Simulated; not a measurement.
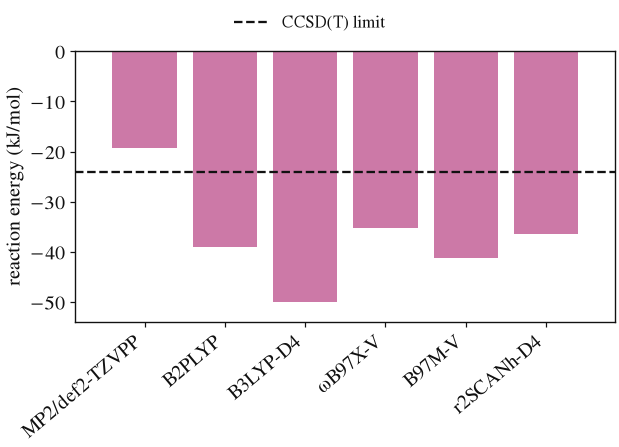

Electronic reaction energy of CH₅F₂GeN (C[NH][GeH]([F])[F]) + SiH₃ ([SiH3]) [doublet] → CH₄F₂GeN (C[NH][Ge]([F])[F]) [doublet] + SiH₄ ([SiH4]) (SMILES in brackets) at several levels (functionals in def2-TZVPP unless a basis is named), isolated molecules at PBE0-D4 triple-zeta geometries, minima by their frequencies, no zero-point or thermal terms. The line is frozen-core CCSD(T) at the basis limit (MP2 extrapolated from triple and quadruple zeta, plus CCSD(T) less MP2 in a smaller set). B2PLYP holds a correlation term that converges slowly with the basis, so part of the distance to the limit is basis error. No dispersion term is added to B2PLYP. The distance of MP2/def2-TZVPP to the limit includes basis error.

**What range do the values span, the line included?**

From −49.9 kJ/mol (B3LYP-D4) to −19.2 kJ/mol (MP2/def2-TZVPP).

**What do zero-point energy and temperature add?**

Zero-point change 2.5 kJ/mol; at 298.15 K and 1 bar the CCSD(T) limit plus thermal terms gives an enthalpy of reaction of −22.0 and a free energy of −19.1 kJ/mol (harmonic PBE0-D4 modes, ideal gas).

Known limits of this run: no scalar relativity up to krypton; outer-core shells are correlated without core-valence functions, which makes the correlated values less sure; one conformer of each flexible molecule.
